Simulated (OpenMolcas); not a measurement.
# Energy and gradient calculation of CH5Ge (part 3 of 4)

The same run, continued: CH5Ge, multiplicity 2; B3LYP/6-31G*, UKS (OpenMolcas 26.06). The geometry comes from this level: PBE0-D4/def2-TZVP.

Geometry of the input (Å):
```
C  -0.2476  -0.8093  -0.2064
Ge 0.3960  0.8248  0.6630
H  -1.1532  -1.1664  0.2838
H  0.5131  -1.5881  -0.1570
H  -0.4732  -0.6034  -1.2556
H  -0.6731  1.9408  0.6212
H  1.6992  1.3337  0.0053
```

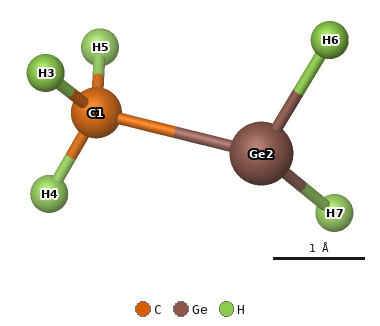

**Figure 1.** The structure as given in the input (ball-and-stick view, seen at a tilt; atoms are numbered from 1 in the order of the input). Sticks mark near contacts.

## Output, continued
```
       50 H4     1s        -0.0142    0.0272   -0.0016   -0.3084    0.0243    0.1787   -0.3074    0.8843    0.2471   -0.1228
       51 H5     1s        -0.0815   -0.0724    0.1006    0.0912    0.0001   -0.5926    0.4423    0.0006    0.1344   -0.0004
       52 H5     1s        -0.0649   -0.1400    0.3504    0.2073   -0.0023   -0.4531    0.1417    0.0064   -0.4463    0.0055
       53 H6     1s         0.1256    0.0861   -0.0232    0.0464   -0.0346    0.0597    0.1894   -0.1835   -0.1837    0.5835
       54 H6     1s         0.0758    0.1398    0.0468   -0.2826    0.3464    0.2128    0.1118    0.0219    0.6943   -0.7477
       55 H7     1s         0.1256    0.0860   -0.0231    0.0464    0.0339    0.0600    0.1927    0.1789   -0.1824   -0.5827
       56 H7     1s         0.0758    0.1398    0.0469   -0.2844   -0.3460    0.2129    0.1118   -0.0255    0.6935    0.7514

          Orbital           31        32        33        34        35        36        37        38        39        40
          Energy            0.8809    0.8797    0.7793    0.6486    1.6244    1.8682    1.4927    1.6491    1.5161    2.2419
          Occ. No.          0.0000    0.0000    0.0000    0.0000    0.0000    0.0000    0.0000    0.0000    0.0000    0.0000

        1 C1     1s        -0.0398    0.0328   -0.0015    0.0666    0.0249    0.0003   -0.0282    0.0036    0.0144   -0.0003
        2 C1     1s        -0.4156   -0.1733    0.0048   -0.3642    0.2248   -0.0004    0.4177    0.8344    0.5456   -0.0006
        3 C1     1s         1.0397   -0.6063    0.0214   -0.3629   -0.8482   -0.0039   -0.3649   -2.0360   -0.9423    0.0062
        4 C1     2px       -0.0547   -0.0616    0.2356   -0.0152   -0.1159   -0.1144   -0.0365   -0.0802    0.0073    0.1389
        5 C1     2px        0.4285    0.0327    0.5618    0.0796   -0.0946   -0.2734    0.0376    0.1551   -0.2414    0.0779
        6 C1     2py        0.0453   -0.0625   -0.0588   -0.0715   -0.2990    0.0286   -0.0283    0.1045   -0.0068   -0.0359
        7 C1     2py        0.9305    0.3396   -0.1492   -0.1130   -0.3569    0.0694    0.1786    0.3239   -0.7065   -0.0208
        8 C1     2pz       -0.2580   -0.1987   -0.0581    0.0005   -0.1486    0.0299   -0.1109   -0.4003    0.0348   -0.0363
        9 C1     2pz        0.7544   -0.2507   -0.1405    0.4030   -0.0141    0.0725   -0.0161    0.2982   -0.2429   -0.0218
       10 C1     3d2-      -0.0209   -0.0358    0.0654    0.0798   -0.1380   -0.0402   -0.0916    0.2535   -0.0668    0.0272
       11 C1     3d1-      -0.0037   -0.0920   -0.0489    0.0753   -0.2943    0.0429   -0.0689    0.5869   -0.1062   -0.0327
       12 C1     3d0        0.0471   -0.0647   -0.0540   -0.1021    0.0579    0.0552    0.0527    0.3636   -0.0484   -0.0419
       13 C1     3d1+       0.0110   -0.0589    0.1117    0.0080   -0.0872   -0.1099   -0.0361    0.3873   -0.0743    0.0830
       14 C1     3d2+       0.0378    0.0159    0.0717   -0.1055    0.0901   -0.0574    0.1280   -0.1171    0.0588    0.0421
       15 GE2    1s         0.0006   -0.0036    0.0001   -0.0040   -0.0007   -0.0000   -0.0151    0.0015   -0.0168   -0.0000
       16 GE2    1s        -0.0078   -0.0229    0.0006   -0.0256   -0.0019   -0.0000   -0.0726    0.0043   -0.0702   -0.0000
       17 GE2    1s        -0.0314    0.0203   -0.0007    0.0216    0.0099    0.0001    0.1366   -0.0201    0.1767    0.0000
       18 GE2    1s        -0.2871   -0.4864    0.0114   -0.5502   -0.0471   -0.0003   -1.2497    0.0065   -1.0534    0.0001
       19 GE2    1s        -2.3036   -1.6104    0.0327   -1.0959    0.6996    0.0016   -1.5964    0.2211    0.6842   -0.0003
       20 GE2    2px        0.0033   -0.0054    0.0129    0.0009   -0.0220    0.0568   -0.0014    0.0014    0.0003   -0.0413
       21 GE2    2px       -0.0121    0.0191   -0.0456   -0.0034    0.0767   -0.1961    0.0053   -0.0050   -0.0004    0.1420
       22 GE2    2px        0.1235   -0.1071    0.2666    0.0345   -0.3703    0.7605   -0.0564    0.0137   -0.0538   -0.4869
       23 GE2    2px        0.2756    0.1075    0.0673   -0.1529    0.2278   -0.4929    0.1918    0.0169   -0.1402    0.2855
       24 GE2    2py        0.0118   -0.0132   -0.0029   -0.0379   -0.0619   -0.0147    0.0115    0.0063    0.0011    0.0106
       25 GE2    2py       -0.0428    0.0474    0.0102    0.1295    0.2153    0.0507   -0.0379   -0.0227   -0.0019   -0.0365
       26 GE2    2py        0.3673   -0.3124   -0.0588   -0.4926   -1.0035   -0.1971    0.0324    0.0821   -0.1325    0.1254
       27 GE2    2py        0.3362   -0.1995   -0.0120    0.0726    0.7358    0.1286    0.3362    0.1669    0.1566   -0.0743
       28 GE2    2pz        0.0008   -0.0094   -0.0031    0.0405   -0.0232   -0.0148   -0.0168   -0.0009    0.0001    0.0107
       29 GE2    2pz       -0.0039    0.0323    0.0111   -0.1393    0.0812    0.0512    0.0578    0.0027    0.0005   -0.0370
       30 GE2    2pz        0.1114   -0.1364   -0.0658    0.6133   -0.4290   -0.1991   -0.2508   -0.0283   -0.0764    0.1270
       31 GE2    2pz        0.7349    0.6097   -0.0289   -0.6604    0.1474    0.1288    0.4087   -0.0930   -0.6977   -0.0746
       32 GE2    3d2-       0.1411   -0.1560   -0.3328   -0.0183    0.1098    0.1633   -0.0213    0.0178    0.0345    0.0993
       33 GE2    3d2-      -0.0529    0.0445    0.1252    0.0027   -0.2015   -0.3080    0.0499   -0.0213   -0.0510   -0.1060
       34 GE2    3d2-      -0.4163    0.4333    0.8672    0.0929    0.2701    0.3692   -0.0773   -0.0387    0.0709   -0.1345
       35 GE2    3d1-       0.1236    0.0654    0.1045   -0.0244    0.3594    0.0551   -0.0817    0.1859    0.1787    0.1327
       36 GE2    3d1-      -0.1142   -0.1125   -0.0411   -0.1029   -0.6867   -0.1126    0.1844   -0.2913   -0.2833   -0.1878
       37 GE2    3d1-      -0.2642    0.1008   -0.2583    0.3960    0.7478    0.0997   -0.2356    0.1359    0.2621    0.0714
       38 GE2    3d0       -0.2889   -0.2091    0.0234    0.2122    0.0326    0.1633    0.4446    0.0169   -0.3649    0.2623
       39 GE2    3d0        0.3276    0.2748   -0.0186   -0.2772   -0.1034   -0.3225   -0.6533   -0.0396    0.6802   -0.3555
       40 GE2    3d0        0.2090    0.0034   -0.0173    0.1468    0.1199    0.3290    0.2353    0.0721   -0.7054    0.0556
       41 GE2    3d1+      -0.0397   -0.1724   -0.0121    0.0858    0.1239   -0.3481    0.1847    0.0410   -0.1274   -0.5479
       42 GE2    3d1+       0.1079    0.1370    0.0150   -0.1409   -0.2513    0.6860   -0.2527   -0.0669    0.2515    0.7407
       43 GE2    3d1+      -0.1687    0.2460   -0.0320    0.1702    0.3056   -0.7035    0.0361    0.0298   -0.2554   -0.1055
       44 GE2    3d2+      -0.1978    0.2755   -0.2040    0.0318   -0.0028   -0.0182    0.0214    0.0680    0.0109   -0.1182
       45 GE2    3d2+       0.0522   -0.1128    0.0805   -0.0748   -0.0120    0.0437   -0.0303   -0.1187   -0.0177    0.1758
       46 GE2    3d2+       0.5972   -0.6579    0.5094    0.0548   -0.0761   -0.0148    0.0253    0.1412   -0.0289   -0.1102
       47 H3     1s        -0.0950    0.0035    0.0437   -0.0547    0.0787   -0.0238   -0.0080    0.0532    0.0437   -0.0118
       48 H3     1s         0.4605    0.5795    0.5310    0.2861   -0.0114   -0.3614    0.3203    0.7659   -0.2174    0.2435
       49 H4     1s        -0.0935    0.0029   -0.0480   -0.0543    0.0777    0.0258   -0.0085    0.0592    0.0425    0.0099
       50 H4     1s         0.4657    0.5567   -0.5587    0.2766   -0.0088    0.3638    0.3268    0.7689   -0.2197   -0.2483
       51 H5     1s        -0.1934   -0.2196    0.0031    0.5066   -0.0468    0.0011   -0.3070   -0.4106    0.0868   -0.0006
       52 H5     1s         0.6434    0.3197   -0.0073    0.1148    0.1923    0.0007    0.4058    0.6057   -0.1113   -0.0022
       53 H6     1s        -0.0492   -0.0347    0.1421    0.2542    0.2813    0.5970   -0.2128    0.0906   -0.0777   -0.5448
       54 H6     1s         0.5904    0.8725    0.4252    0.2752   -0.3271   -0.2212    0.1832   -0.2673   -0.7863    0.3027
       55 H7     1s        -0.0478   -0.0391   -0.1401    0.2535    0.2850   -0.5957   -0.2129    0.0912   -0.0788    0.5443
       56 H7     1s         0.5924    0.8509   -0.4633    0.2730   -0.3286    0.2188    0.1840   -0.2643   -0.7869   -0.3019

          Orbital           41        42        43        44        45        46        47        48        49        50
          Energy            2.1779    0.8745    1.0943    0.3581    0.4311    0.9765    0.7596    0.8570    1.4551    2.3522
          Occ. No.          0.0000    0.0000    0.0000    0.0000    0.0000    0.0000    0.0000    0.0000    0.0000    0.0000

        1 C1     1s        -0.0146   -0.0186   -0.0280   -0.0001    0.0872   -0.0015    0.0445    0.0253   -0.0386    0.0567
        2 C1     1s        -0.4452   -0.7668   -0.7808    0.0107    0.5977    0.7566    0.4419    0.2089   -0.5048   -0.1239
        3 C1     1s         1.0470    1.4380    2.2575   -0.0261   -2.7881   -1.0107   -1.3705   -0.6915    1.2463   -0.2624
        4 C1     2px        0.1291   -0.0906    0.1062    0.1454    0.1831   -0.0454    0.2841   -0.4967   -0.1613    0.1723
        5 C1     2px       -0.0416    0.3279   -0.0301    0.2862    0.1612    0.0069   -1.0060    1.7329    0.2457   -0.3843
        6 C1     2py        0.1608   -0.4622    0.5190   -0.0576    0.4410    0.3345   -0.0991    0.1324    0.1071    0.3961
        7 C1     2py        0.0393    1.3196   -0.2840   -0.0623   -0.0636   -0.8794    0.8631   -0.1653   -0.7816   -0.6548
        8 C1     2pz        0.3371    0.1107   -0.0991   -0.0334    0.2306   -0.4518    0.1616    0.2368    0.0428   -0.1779
        9 C1     2pz       -0.2086   -0.0572    0.1121   -0.0927    0.7165    0.7806   -0.9863   -1.0503   -0.2549   -0.1254
       10 C1     3d2-       0.0481    0.1678    0.2341   -0.0226   -0.1043   -0.0817   -0.0210   -0.2441   -0.0917    0.0383
       11 C1     3d1-       0.0374    0.1073    0.2801    0.0050   -0.0311   -0.0397   -0.2548    0.0696    0.0898   -0.0844
       12 C1     3d0       -0.1804    0.1464   -0.4730    0.0269   -0.1011   -0.1815    0.1010    0.2695   -0.1786    0.2965
       13 C1     3d1+      -0.0534    0.1786   -0.0548   -0.0226   -0.1126   -0.1250    0.1594   -0.3286    0.0748    0.0976
       14 C1     3d2+      -0.0748   -0.2298   -0.2914   -0.0121    0.1708    0.1072    0.2411   -0.1502    0.5482   -0.0863
       15 GE2    1s         0.0018   -0.0013    0.0034   -0.0001    0.0005   -0.0009   -0.0019   -0.0010   -0.0001   -0.0024
       16 GE2    1s         0.0104    0.0024    0.0114   -0.0003   -0.0040    0.0008   -0.0080   -0.0043   -0.0005   -0.0094
       17 GE2    1s        -0.0135    0.0310   -0.0425    0.0012   -0.0183    0.0206    0.0209    0.0111    0.0016    0.0261
       18 GE2    1s         0.2351    0.2976    0.1233   -0.0022   -0.2455    0.0908   -0.1543   -0.0815   -0.0039   -0.1409
       19 GE2    1s        -0.1173   -1.0714    0.5053   -0.0075   -0.0882   -0.1452    0.5597    0.2629    0.1275    0.0571
       20 GE2    2px        0.0144    0.0051    0.0030   -0.0086   -0.0016   -0.0032    0.0018   -0.0066   -0.0039   -0.0015
       21 GE2    2px       -0.0499   -0.0186   -0.0110    0.0295    0.0064    0.0118   -0.0060    0.0241    0.0143    0.0054
       22 GE2    2px        0.2330    0.1638    0.0668   -0.2062   -0.1122   -0.1216    0.0208   -0.1719   -0.0995   -0.0584
       23 GE2    2px       -0.1990    0.2364    0.1910   -1.7267    0.2427   -0.1497    0.0278   -0.1513   -0.5231   -0.0459
       24 GE2    2py        0.0494    0.0058    0.0126    0.0019   -0.0036   -0.0096   -0.0033    0.0002   -0.0074   -0.0054
       25 GE2    2py       -0.1708   -0.0229   -0.0457   -0.0066    0.0145    0.0340    0.0136    0.0003    0.0258    0.0200
       26 GE2    2py        0.7541    0.2121    0.2923    0.0490   -0.2710   -0.3477   -0.1594   -0.0380   -0.1428   -0.2425
       27 GE2    2py       -0.7677    0.7816    0.9031    0.4107    0.8656   -0.3374    0.0230    0.0350    0.0970   -0.5943
       28 GE2    2pz        0.0067    0.0138    0.0000    0.0022   -0.0025   -0.0026   -0.0022    0.0008   -0.0009   -0.0014
       29 GE2    2pz       -0.0239   -0.0495   -0.0012   -0.0077    0.0100    0.0105    0.0082   -0.0028    0.0033    0.0056
       30 GE2    2pz        0.1547    0.4258   -0.0048    0.0551   -0.1631   -0.1082   -0.0578    0.0157   -0.0115   -0.0870
       31 GE2    2pz       -0.0109    0.1470    0.0399    0.4443    0.1425   -0.1392   -0.1373   -0.0228   -0.0294   -0.1199
       32 GE2    3d2-       0.0713    0.0185   -0.0224    0.0538   -0.0141   -0.0788    0.0042    0.0327    0.0334    0.3513
       33 GE2    3d2-      -0.0923   -0.0261    0.0602   -0.0356    0.0523    0.1358   -0.0242   -0.0302   -0.0632   -0.6018
       34 GE2    3d2-      -0.0351   -0.1454   -0.2397   -0.3076   -0.1089   -0.0338    0.0771    0.0738    0.1004    0.5072
       35 GE2    3d1-       0.5585   -0.0007   -0.0226   -0.0234    0.0000    0.0186    0.0073   -0.0057    0.0563    0.0059
       36 GE2    3d1-      -0.7680    0.0271    0.0973    0.0528    0.0546   -0.0656    0.0036    0.0133   -0.1184   -0.0255
       37 GE2    3d1-       0.1152   -0.2882   -0.3515   -0.0276   -0.1094    0.2511    0.0191   -0.0392    0.1581    0.1587
       38 GE2    3d0        0.1316   -0.0152   -0.0016   -0.0154    0.0073    0.0143    0.0038   -0.0056   -0.0014   -0.0254
       39 GE2    3d0       -0.1867    0.0667    0.0100    0.0762   -0.0241   -0.0481   -0.0032    0.0209   -0.0028    0.0558
       40 GE2    3d0        0.0613   -0.1218   -0.0181   -0.2043    0.0353    0.1378   -0.0680   -0.1130    0.0144   -0.0595
       41 GE2    3d1+       0.1733    0.0032   -0.0159    0.0285   -0.0038   -0.0317    0.0082    0.0207    0.0667    0.1413
       42 GE2    3d1+      -0.2378    0.0195    0.0461   -0.1562    0.0229    0.0382   -0.0034   -0.0510   -0.1401   -0.2357
       43 GE2    3d1+       0.0238   -0.1738   -0.1685    0.4464   -0.0528    0.0889   -0.0492    0.1405    0.2358    0.1924
       44 GE2    3d2+       0.1757   -0.0335    0.0314    0.0368    0.0223    0.1321   -0.0525   -0.0228   -0.2429   -0.3734
       45 GE2    3d2+      -0.2521    0.0639   -0.0586   -0.0640   -0.0592   -0.2467    0.0996    0.0562    0.3982    0.6335
       46 GE2    3d2+       0.1268    0.0965    0.2211   -0.0474    0.1257    0.1761   -0.2147   -0.0581   -0.2262   -0.5150
       47 H3     1s        -0.0353   -0.0834    0.0604   -0.0312   -0.0198   -0.0224   -0.0906    0.0839   -0.0411    0.5507
       48 H3     1s        -0.2815    0.5383   -0.3393    0.0525    0.9799   -0.2405    0.5742    1.7370   -0.5991   -0.6398
       49 H4     1s        -0.0364   -0.0813    0.0701    0.0270   -0.0186   -0.0249   -0.0103   -0.0641   -0.8834    0.5737
       50 H4     1s        -0.2850    0.5251   -0.3539   -0.0506    0.9895   -0.2556    1.7197   -0.6798    0.1503   -0.5364
       51 H5     1s         0.1705    0.0198    0.4143   -0.0126    0.0917    0.4726    0.6046    0.2894   -0.0408   -0.0625
       52 H5     1s        -0.4196   -0.3256   -0.9116    0.0016    1.8736    0.0687   -1.7204   -0.7993   -0.4780   -0.0011
       53 H6     1s        -0.2228   -0.6351    0.1700    0.1838   -0.1000   -0.4989    0.2113   -0.0576    0.0029   -0.1093
       54 H6     1s         0.2885    0.5837   -0.8367   -1.5351   -0.1689    0.8640   -0.4391   -0.1089   -0.2091    0.5229
       55 H7     1s        -0.2240   -0.6358    0.1607   -0.1819   -0.1030   -0.5035    0.0903    0.1971   -0.0338   -0.1086
       56 H7     1s         0.2887    0.5869   -0.7563    1.5634   -0.1429    0.9062   -0.3500   -0.2416    0.3818    0.3078

          Orbital           51        52        53        54        55
          Energy            1.4630    1.1894    1.9397    2.1908    2.0133
          Occ. No.          0.0000    0.0000    0.0000    0.0000    0.0000

        1 C1     1s         0.0128    0.0509    0.0274    0.0137   -0.0190
        2 C1     1s         0.4920    0.3971    0.2016   -0.2011    0.7610
        3 C1     1s        -1.1457   -1.2746   -0.6546    0.2992   -1.7284
        4 C1     2px       -0.5560    0.2463   -0.3161   -0.2709   -0.0830
        5 C1     2px        1.2676    0.1139    0.0982    0.7507    0.0473
        6 C1     2py        0.1129   -0.3607   -0.0710   -0.0541   -0.4110
        7 C1     2py        0.0233    0.8163    0.4049   -0.0627    0.5424
        8 C1     2pz        0.1125   -0.1112    0.0529    0.0828   -0.0633
        9 C1     2pz       -0.1703    0.3144    0.1729   -0.1659    0.4252
       10 C1     3d2-       0.1163   -0.2323    0.9046   -0.2131    0.0065
       11 C1     3d1-      -0.3876    0.3508   -0.0131    0.2545    0.1262
       12 C1     3d0       -0.2895   -0.2753    0.0115   -0.2732   -0.5545
       13 C1     3d1+       0.6353    0.0169   -0.3626    0.2620   -0.3183
       14 C1     3d2+      -0.2647   -0.0911    0.4075    0.4159   -0.1615
       15 GE2    1s         0.0002   -0.0002   -0.0001   -0.0002    0.0007
       16 GE2    1s        -0.0005    0.0018    0.0009    0.0012    0.0028
       17 GE2    1s        -0.0042    0.0080    0.0044    0.0068   -0.0077
       18 GE2    1s        -0.0410    0.0943    0.0505    0.0748    0.0364
       19 GE2    1s        -0.1314   -0.1708   -0.0977    0.0233   -0.2559
       20 GE2    2px       -0.0007    0.0014   -0.0019   -0.0032    0.0022
       21 GE2    2px        0.0032   -0.0052    0.0066    0.0107   -0.0076
       22 GE2    2px       -0.0832    0.0635   -0.0008   -0.0215    0.0390
       23 GE2    2px       -0.3972   -0.2481   -0.0800    0.2985    0.1771
       24 GE2    2py        0.0067    0.0027    0.0021   -0.0029    0.0033
       25 GE2    2py       -0.0231   -0.0098   -0.0074    0.0098   -0.0112
       26 GE2    2py        0.1029    0.1162    0.0697    0.0024    0.0578
       27 GE2    2py        0.0403   -0.0096   -0.0282   -0.0592   -0.1408
       28 GE2    2pz        0.0021    0.0002    0.0008   -0.0004    0.0013
       29 GE2    2pz       -0.0073   -0.0009   -0.0028    0.0014   -0.0046
       30 GE2    2pz        0.0298    0.0387    0.0288    0.0247    0.0215
       31 GE2    2pz        0.2042    0.1678    0.0756   -0.1070    0.0064
       32 GE2    3d2-      -0.0046   -0.0117   -0.0001    0.3752    0.1597
       33 GE2    3d2-       0.0130    0.0127   -0.0016   -0.6468   -0.2611
       34 GE2    3d2-       0.0462   -0.0086    0.0076    0.5602    0.1470
       35 GE2    3d1-      -0.0100   -0.0052   -0.0060   -0.1129    0.0154
       36 GE2    3d1-       0.0464    0.0138    0.0146    0.1735   -0.0155
       37 GE2    3d1-      -0.1485   -0.0490   -0.0403   -0.1066    0.0038
       38 GE2    3d0       -0.0043    0.0001   -0.0029   -0.0190   -0.0123
       39 GE2    3d0        0.0229    0.0071    0.0137    0.0264    0.0131
       40 GE2    3d0       -0.0969   -0.0251   -0.0359    0.0084    0.0345
       41 GE2    3d1+       0.0042   -0.0071    0.0017    0.0130    0.0944
       42 GE2    3d1+      -0.0078    0.0069   -0.0159   -0.0306   -0.1483
       43 GE2    3d1+       0.0585    0.0069    0.0520    0.0310    0.0704
       44 GE2    3d2+      -0.0343    0.0072    0.0096    0.2511   -0.3286
       45 GE2    3d2+       0.0533   -0.0069   -0.0156   -0.4234    0.5536
       46 GE2    3d2+       0.0286   -0.0055    0.0202    0.3394   -0.3969
       47 H3     1s         0.2954    1.1581   -0.2153   -0.1496   -0.6689
       48 H3     1s         0.6593   -0.6119    0.0903    0.6694    0.9539
       49 H4     1s        -0.0015   -0.3167    0.6918    0.3036   -0.1927
       50 H4     1s        -0.1284    0.9842    0.0447   -0.9077    0.5010
       51 H5     1s        -0.0245    0.3347    0.1660    0.1716    0.2982
       52 H5     1s         0.4417    0.4180    0.2470   -0.1386    0.4713
       53 H6     1s         0.0740   -0.0012   -0.0050    0.0529    0.0164
       54 H6     1s        -0.2491   -0.0676   -0.0146    0.3039    0.2233
       55 H7     1s        -0.0616    0.0262    0.0112   -0.0432    0.0324
       56 H7     1s         0.2816    0.1526    0.0816   -0.2990    0.0457
--

++    Molecular properties:
      ---------------------
```

Cost: the OpenMolcas run behind this (7 atoms in its input) took 30 s (wall time) on one thread of Intel Xeon Platinum 8259CL (Skylake/Cascade Lake). The command was `pymolcas run.inp > run.log`. The host was shared, so the time is rough.
